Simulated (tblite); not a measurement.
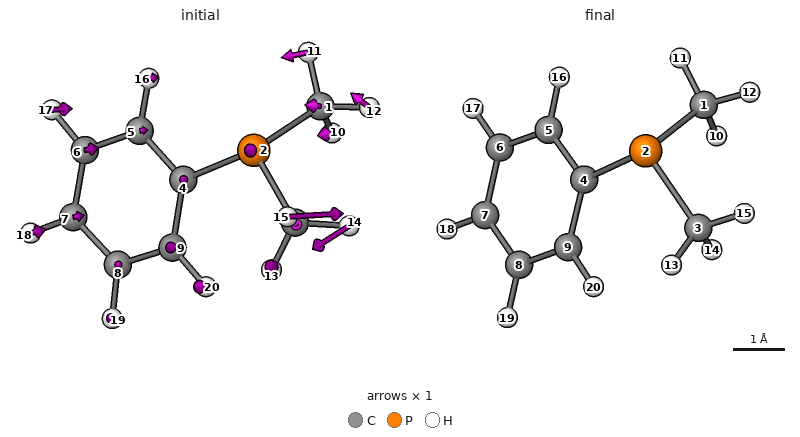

The structure of C$_{8}$H$_{11}$P before (left) and after (right) a relaxation, at one scale. The purple arrows give the displacements, at their true length.

The picture is a ball-and-stick view, seen at a tilt.

These are results of GFN2-xTB geometry optimisation, gas phase (tblite), not measurements. 

Question: Describe what moved and what it gained.

Answer: After 173 geometry steps the energy has fallen by 17.8 kcal/mol. H15 moves most after the best rigid fit: 1.41 Å. Largest moves by element: H 1.41 Å, P 0.42 Å, C 0.39 Å. Near-neighbour distances that change, for instance: C1–H12 1.140 → 1.089 Å, C3–H15 1.116 → 1.089 Å, C1–H10 1.107 → 1.089 Å, C1–H11 1.105 → 1.087 Å. Bond angles that change, for instance: C1–P2–C4 112.8° → 97.8°, C1–P2–C3 107.2° → 96.9°, C3–P2–C4 110.8° → 101.0°. Among other motions, torsion angles change about P2–C3 by about 65°, P2–C4 by about 25°.
